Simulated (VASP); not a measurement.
# A slab model of F-SiC-F chair under F-SiC-H chair, AB, part 4 of 4

Wanted: how F-SiC-F chair under F-SiC-H chair, AB relaxes, and what it costs to take an electron out.

VASP 6.6.1; PBEsol with D3(BJ); plane waves and PAW (F, C, Si, H).

So far. Step 3 (Going on with the relaxation): The run ended after 7 ionic steps, 0.002 eV below its first step, once forces and stress met EDIFFG = -0.02. Step 4 (Potential and states of the slab): The vacuum level lies 8.77 eV above the Fermi level at the upper face; the two faces differ by 3.09 eV, the step that the slab's dipole of 0.143 e·Å makes.

### 5. The slab in a field, field -0.1

A field across the slab, with the atoms held, gives the electronic response: the dipole changes linearly with the field, and the energy has a linear term from the slab's own dipole and a quadratic one from its polarisability.

File INCAR:

```
SYSTEM = Si2HC2F3
PREC = Normal
ENCUT = 520
EDIFF = 1E-06
NELM = 120
ISMEAR = -1
SIGMA = 0.05
LREAL = .FALSE.
ALGO = Fast
GGA = PS
IVDW = 12
NBANDS = 27
LORBIT = 11
LWAVE = .FALSE.
LCHARG = .FALSE.
KPAR = 4
LASPH = .TRUE.
IDIPOL = 3
LDIPOL = .TRUE.
DIPOL = 0.5 0.5 0.498
EFIELD = -0.1
LVHAR = .TRUE.
```

File POSCAR:

```
Si2HC2F3
1.0
    3.1126089772      0.0000000000      0.0000000000
   -1.5563044886      2.6955984464      0.0000000000
    0.0000000000      0.0000000000     27.5066666667
F C Si H
3 2 2 1
Direct
    0.6666666667      0.3333333333      0.3393498329
    0.3333333333      0.6666666667      0.4705449714
    0.6666666667      0.3333333333      0.6564647362
    0.6666666667      0.3333333333      0.3915208090
    0.0000000000      0.0000000000      0.5780156046
    0.3333333333      0.6666666667      0.4120104238
    0.6666666667      0.3333333333      0.5983960371
    0.0000000000      0.0000000000      0.5377014628
```

File KPOINTS:

```
Automatic mesh
0
Gamma
12 12 1
0 0 0
```

Potentials, in the order of the species: F, C, Si and H (PBE family, release 64).

The run is started by

```console
$ mpirun -np 4 vasp_std
```

Log:

```text
[... set-up lines as in an earlier step ...]
 entering main loop
       N       E                     dE             d eps       ncg     rms          rms(c)
DAV:   1     0.323721197500E+03    0.32372E+03   -0.16634E+04  1042   0.114E+03
DAV:   2    -0.131795602070E+02   -0.33690E+03   -0.32360E+03  1342   0.282E+02
DAV:   3    -0.531462311875E+02   -0.39967E+02   -0.39459E+02  1201   0.105E+02
DAV:   4    -0.539558342958E+02   -0.80960E+00   -0.80715E+00  1393   0.171E+01
DAV:   5    -0.539713745370E+02   -0.15540E-01   -0.15511E-01  1356   0.222E+00    0.148E+01
RMM:   6    -0.498466212175E+02    0.41248E+01   -0.88385E+00  1102   0.142E+01    0.707E+00
RMM:   7    -0.496249763529E+02    0.22164E+00   -0.28620E+00  1229   0.727E+00    0.301E+00
RMM:   8    -0.495483570349E+02    0.76619E-01   -0.19836E-01  1253   0.257E+00    0.903E-01
RMM:   9    -0.495529898387E+02   -0.46328E-02   -0.78432E-02  1293   0.145E+00    0.366E-01
RMM:  10    -0.495487398858E+02    0.42500E-02   -0.10505E-02  1346   0.568E-01    0.172E-01
RMM:  11    -0.495487094279E+02    0.30458E-04   -0.76522E-03  1291   0.412E-01    0.104E-01
RMM:  12    -0.495488227130E+02   -0.11329E-03   -0.10251E-03  1310   0.179E-01    0.379E-02
RMM:  13    -0.495490179890E+02   -0.19528E-03   -0.36266E-04  1318   0.103E-01    0.171E-02
RMM:  14    -0.495491214476E+02   -0.10346E-03   -0.10738E-04  1377   0.510E-02    0.953E-03
RMM:  15    -0.495491790962E+02   -0.57649E-04   -0.20439E-05  1276   0.230E-02    0.372E-03
RMM:  16    -0.495492355189E+02   -0.56423E-04   -0.71587E-06  1138   0.127E-02    0.418E-03
RMM:  17    -0.495492725648E+02   -0.37046E-04   -0.64117E-06  1192   0.114E-02    0.276E-03
RMM:  18    -0.495492962829E+02   -0.23718E-04   -0.23412E-06   995   0.625E-03    0.245E-03
RMM:  19    -0.495493068712E+02   -0.10588E-04   -0.12294E-06   977   0.417E-03    0.869E-04
RMM:  20    -0.495493105821E+02   -0.37109E-05   -0.57734E-07   902   0.365E-03    0.119E-03
RMM:  21    -0.495493135002E+02   -0.29181E-05   -0.14909E-07   824   0.197E-03    0.779E-04
RMM:  22    -0.495493151687E+02   -0.16685E-05   -0.11580E-07   812   0.194E-03    0.509E-04
RMM:  23    -0.495493157749E+02   -0.60619E-06   -0.28513E-08   588   0.115E-03
   1 F= -.50152257E+02 E0= -.50149403E+02  d E =-.570682E-02
```

The job ended after 23 s (4 MPI ranks of Intel Xeon 6975P-C (Granite Rapids), shared host; peak memory 1.2 GiB).

OUTCAR, selected parts (step 5):

```text
   NELECT =      38.0000    total number of electrons

 dipolmoment           0.000000      0.000000      0.103843 electrons x Angstroem

 E-fermi :  -3.1389

 k-point     1 :       0.0000    0.0000    0.0000
  band No.  band energies     occupation
    ...
     14      -6.0328      2.00000
     15      -6.0328      2.00000
     16      -5.0871      2.00000
     17      -5.0871      2.00000
     18      -3.3635      1.97785
     19      -3.0753      0.43736
     20      -3.0752      0.43734
     21       0.7425      0.00000
     22       1.9533      0.00000
     23       2.2528      0.00000
    ...

 Edisp (eV)   -0.60294

  Total      -0.00072    -0.00072    -0.03659    -0.00000     0.00000    -0.00000
  in kB      -0.00500    -0.00500    -0.25404    -0.00000     0.00000    -0.00000
  external pressure =       -0.09 kB  Pullay stress =        0.00 kB

 POSITION                                       TOTAL-FORCE (eV/Angst)
 -----------------------------------------------------------------------------------
      1.55630      0.89853      9.33438        -0.000000      0.000000     -0.040541
     -0.00000      1.79707     12.94312        -0.000000      0.000000     -0.007323
      1.55630      0.89853     18.05716         0.000000     -0.000000     -0.038568
      1.55630      0.89853     10.76943         0.000000      0.000000      0.025036
      0.00000      0.00000     15.89928         0.000000      0.000000     -0.024219
     -0.00000      1.79707     11.33303        -0.000000      0.000000     -0.003971
      1.55630      0.89853     16.45988         0.000000     -0.000000      0.085141
      0.00000      0.00000     14.79037         0.000000      0.000000      0.004445
 -----------------------------------------------------------------------------------
    total drift:                               -0.000017     -0.000030     -0.000627

  FREE ENERGIE OF THE ION-ELECTRON SYSTEM (eV)
  ---------------------------------------------------
  free  energy   TOTEN  =       -50.1522566260 eV

  energy  without entropy=      -50.1465498071  energy(sigma->0) =      -50.14940322

 vacuum level on the upper side and lower side of the slab         6.561         1.640

[... 8 parts as in an earlier step ...]

[... 9 further parts left out ...]
```

This step gave:

```
free energy (TOTEN)     : -50.1523 eV
energy at zero smearing : -50.1494 eV
Fermi energy            : -3.139 eV
dipole moment           : 0, 0, 0.1038 e·Å
```

The planar average of the electrostatic potential oscillates, so the rows of the table below give means over windows of 2 Å about each position, cut where the curve ends. Its maxima inside the range that stand out by 2 % of the span (Å: eV): 7.7: 5.50, 10.0: -0.557, 12.4: -1.14, 13.9: 4.42, 17.4: 2.03, 27.1: 9.70. Its minima: 0.3: 4.78, 9.5: -3.40, 11.2: -20.7, 12.9: -3.90, 16.3: -17.9, 18.0: -0.545.

Zero at the Fermi level. Table of planar average of the electrostatic potential by height; means over each step:

```csv
height (Å),planar average of the electrostatic potential (eV)
0,4.95
2,4.95
4,5.15
6,5.35
8,4.90
10,-5.54
12,-9.15
14,2.44
16,-8.97
18,2.26
20,8.95
22,9.19
24,9.39
26,9.59
```

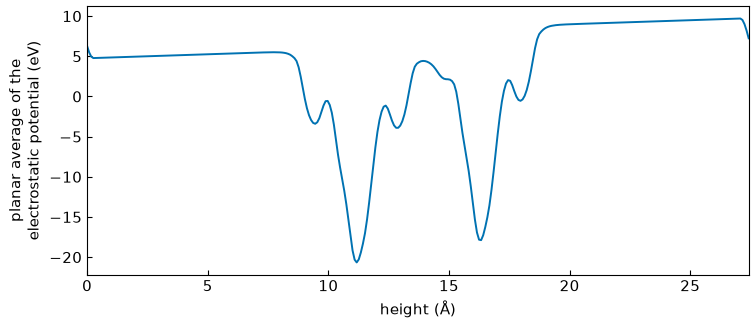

Planar average of the electrostatic potential against height.

Force by atom:

```csv
atom,x (eV/Å),y (eV/Å),z (eV/Å),size
F1,0.0000,0.0000,-0.0405,0.0405
F2,0.0000,0.0000,-0.0073,0.0073
F3,0.0000,0.0000,-0.0386,0.0386
C4,0.0000,0.0000,0.0250,0.0250
C5,0.0000,0.0000,-0.0242,0.0242
Si6,0.0000,0.0000,-0.0040,0.0040
Si7,0.0000,0.0000,0.0851,0.0851
H8,0.0000,0.0000,0.0044,0.0044
```

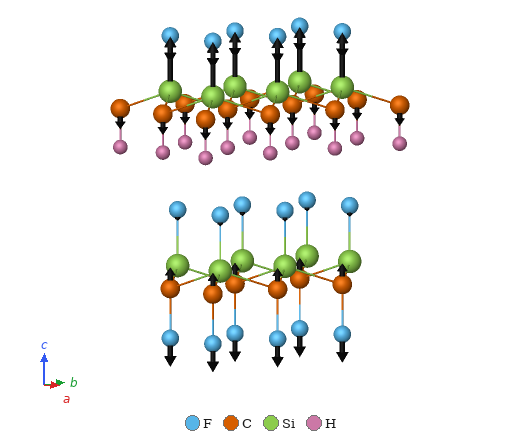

Force as arrows, the longest 0.0851 eV/Å. 2×3×1 cells are drawn. Some periodic images of atoms are drawn too.

Energy at zero smearing: -50.14940 eV.

### 6. The slab in a field, field 0.1

Edit INCAR of step 5 so:

```diff
@@ -20,3 +20,3 @@
 DIPOL = 0.5 0.5 0.498
-EFIELD = -0.1
+EFIELD = 0.1
 LVHAR = .TRUE.
```

POSCAR is that of step 5.

KPOINTS is that of step 5.

The run is started by

```console
$ mpirun -np 4 vasp_std
```

Log:

```text
[... set-up lines as in an earlier step ...]
 entering main loop
       N       E                     dE             d eps       ncg     rms          rms(c)
DAV:   1     0.323053646288E+03    0.32305E+03   -0.16636E+04  1042   0.114E+03
DAV:   2    -0.130282179037E+02   -0.33608E+03   -0.32340E+03  1338   0.282E+02
DAV:   3    -0.532250359375E+02   -0.40197E+02   -0.39979E+02  1203   0.105E+02
DAV:   4    -0.540658356843E+02   -0.84080E+00   -0.83848E+00  1348   0.174E+01
DAV:   5    -0.540819438118E+02   -0.16108E-01   -0.16083E-01  1369   0.230E+00    0.148E+01
RMM:   6    -0.499245303049E+02    0.41574E+01   -0.88201E+00  1106   0.143E+01    0.707E+00
RMM:   7    -0.496820681383E+02    0.24246E+00   -0.28273E+00  1237   0.734E+00    0.303E+00
RMM:   8    -0.495818805430E+02    0.10019E+00   -0.19339E-01  1255   0.260E+00    0.887E-01
RMM:   9    -0.495812867281E+02    0.59381E-03   -0.63677E-02  1295   0.140E+00    0.298E-01
RMM:  10    -0.495779914844E+02    0.32952E-02   -0.10410E-02  1343   0.550E-01    0.204E-01
RMM:  11    -0.495774960320E+02    0.49545E-03   -0.45062E-03  1307   0.346E-01    0.106E-01
RMM:  12    -0.495775863471E+02   -0.90315E-04   -0.12424E-03  1334   0.189E-01    0.477E-02
RMM:  13    -0.495776223898E+02   -0.36043E-04   -0.26294E-04  1338   0.925E-02    0.210E-02
RMM:  14    -0.495777742453E+02   -0.15186E-03   -0.10153E-04  1295   0.542E-02    0.789E-03
RMM:  15    -0.495778079625E+02   -0.33717E-04   -0.33199E-05  1340   0.270E-02    0.411E-03
RMM:  16    -0.495778692455E+02   -0.61283E-04   -0.77574E-06  1191   0.142E-02    0.319E-03
RMM:  17    -0.495779035619E+02   -0.34316E-04   -0.34165E-06  1051   0.793E-03    0.282E-03
RMM:  18    -0.495779342433E+02   -0.30681E-04   -0.30161E-06  1030   0.688E-03    0.132E-03
RMM:  19    -0.495779388472E+02   -0.46038E-05   -0.45449E-07   884   0.297E-03    0.695E-04
RMM:  20    -0.495779458798E+02   -0.70327E-05   -0.49958E-07   931   0.289E-03    0.605E-04
RMM:  21    -0.495779470235E+02   -0.11437E-05   -0.69420E-08   704   0.152E-03    0.413E-04
RMM:  22    -0.495779487516E+02   -0.17281E-05   -0.60629E-08   735   0.161E-03    0.446E-04
RMM:  23    -0.495779489211E+02   -0.16946E-06   -0.48943E-09   499   0.103E-03
   1 F= -.50180890E+02 E0= -.50178409E+02  d E =-.496249E-02
```

Elapsed: 25 s, on 4 MPI ranks; peak memory 1.2 GiB; 96 s of CPU time.

From OUTCAR (step 6):

```text
   NELECT =      38.0000    total number of electrons

 dipolmoment           0.000000      0.000000      0.182462 electrons x Angstroem

 E-fermi :  -3.1098

 k-point     1 :       0.0000    0.0000    0.0000
  band No.  band energies     occupation
    ...
     16      -5.0358      2.00000
     17      -5.0358      2.00000
     18      -3.3077      1.96256
     19      -3.0693      0.61560
     20      -3.0693      0.61557
     21       0.7731      0.00000
     22       2.2320      0.00000
     23       2.4348      0.00000
     24       2.9938      0.00000
     25       5.0028      0.00000
    ...

 Edisp (eV)   -0.60294

  Total       0.01985     0.01985    -0.06756     0.00000    -0.00000     0.00000
  in kB       0.13782     0.13782    -0.46902     0.00000    -0.00000     0.00000
  external pressure =       -0.06 kB  Pullay stress =        0.00 kB

 POSITION                                       TOTAL-FORCE (eV/Angst)
 -----------------------------------------------------------------------------------
      1.55630      0.89853      9.33438         0.000000     -0.000000      0.033626
     -0.00000      1.79707     12.94312        -0.000000     -0.000000      0.003261
      1.55630      0.89853     18.05716         0.000000      0.000000      0.045881
      1.55630      0.89853     10.76943         0.000000     -0.000000     -0.034661
      0.00000      0.00000     15.89928         0.000000      0.000000      0.041902
     -0.00000      1.79707     11.33303         0.000000      0.000000     -0.028274
      1.55630      0.89853     16.45988        -0.000000      0.000000     -0.071727
      0.00000      0.00000     14.79037         0.000000      0.000000      0.009991
 -----------------------------------------------------------------------------------
    total drift:                               -0.000017     -0.000029     -0.000727

  FREE ENERGIE OF THE ION-ELECTRON SYSTEM (eV)
  ---------------------------------------------------
  free  energy   TOTEN  =       -50.1808897722 eV

  energy  without entropy=      -50.1759272846  energy(sigma->0) =      -50.17840853

 vacuum level on the upper side and lower side of the slab         4.722         3.469

[... 8 parts as in an earlier step ...]

[... 9 further parts left out ...]
```

This step gave:

```yaml
free_energy_toten: -50.1809 eV
energy_at_zero_smearing: -50.1784 eV
fermi_energy: -3.110 eV
dipole_moment: 0, 0, 0.1825 e·Å
```

The planar average of the electrostatic potential oscillates, so the rows of the table below give means over windows of 2 Å about each position, cut where the curve ends. Its maxima inside the range that stand out by 2 % of the span (Å: eV): 10.0: -0.526, 12.4: -1.15, 13.9: 4.40, 17.4: 1.93, 19.7: 8.55. Its minima: 9.5: -3.34, 11.2: -20.7, 12.9: -3.91, 16.3: -17.9, 18.0: -0.682.

Zero at the Fermi level. The planar average of the electrostatic potential by height; means over each step:

| height (Å) | planar average of the electrostatic potential (eV) |
| --- | --- |
| 0 | 6.59 |
| 2 | 6.40 |
| 4 | 6.20 |
| 6 | 6.00 |
| 8 | 5.16 |
| 10 | -5.50 |
| 12 | -9.16 |
| 14 | 2.42 |
| 16 | -9.00 |
| 18 | 2.11 |
| 20 | 8.49 |
| 22 | 8.34 |
| 24 | 8.14 |
| 26 | 7.94 |

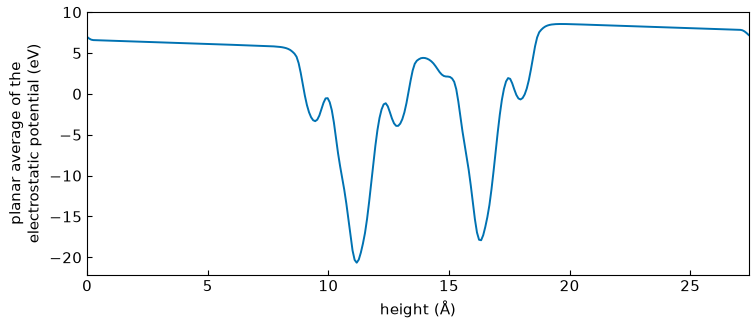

Planar average of the electrostatic potential against height.

Force by atom:

```csv
atom,x (eV/Å),y (eV/Å),z (eV/Å),size
F1,0.0000,0.0000,0.0336,0.0336
F2,0.0000,0.0000,0.0033,0.0033
F3,0.0000,0.0000,0.0459,0.0459
C4,0.0000,0.0000,-0.0347,0.0347
C5,0.0000,0.0000,0.0419,0.0419
Si6,0.0000,0.0000,-0.0283,0.0283
Si7,0.0000,0.0000,-0.0717,0.0717
H8,0.0000,0.0000,0.0100,0.0100
```

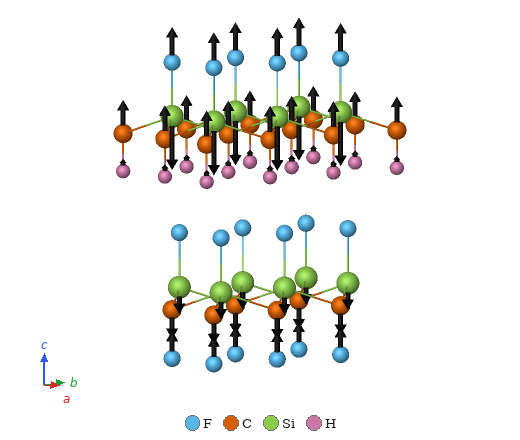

Force as arrows, the longest 0.0717 eV/Å. 2×3×1 cells are drawn. Some periodic images of atoms are drawn too.

Energy at zero smearing: -50.17841 eV.

### 7. Putting the energies together

This step: slab, PBEsol + D3(BJ); plane waves and PAW (VASP 6.6.1).

Derived from the runs above.

This step gave:

- polarisability per area of the slab or monolayer: 0.6746 Å

VASP counts both for electrons: a positive EFIELD is a field along -c, and a positive dipole, in electrons times A, points along -c. Field, by row:

```csv
EFIELD (eV/Å),dipole along z (e Å),energy change (eV)
-0.1,0.1038,0.01252
0,0.1432,0
0.1,0.1825,-0.01649
```

The polarisability is the slope of the dipole against the field, as a volume for each unit of area.

### 8. Summary of results

| Item | Value |
| --- | --- |
| work function of the clean slab | 8.77 eV |
| polarisability per area of the slab or monolayer | 0.675 Å |

The work function is 8.77 eV at the upper face and 5.68 eV at the lower. The atom that ends on top (F) moved inwards by 0.45 Å, counted from the mean of all atoms.

[Lines on the potential files, build, host, timing and source positions are cut from VASP's logs without a mark.]

[Logs are printed without paths, hosts, clocks, repeated set-up lines and the standing remarks that a program may print on its own settings, such as how far it seeks lower states.]

[Hosts, paths, dates, database ids (printed as entryN), source tags and the programs' standing remarks are cut or masked in the printed files.]

[Runs that stopped without an error message from VASP are left out.]

[In band tables of VASP the shares of atoms and orbitals are scaled to a sum of 1 inside the atoms' spheres.]
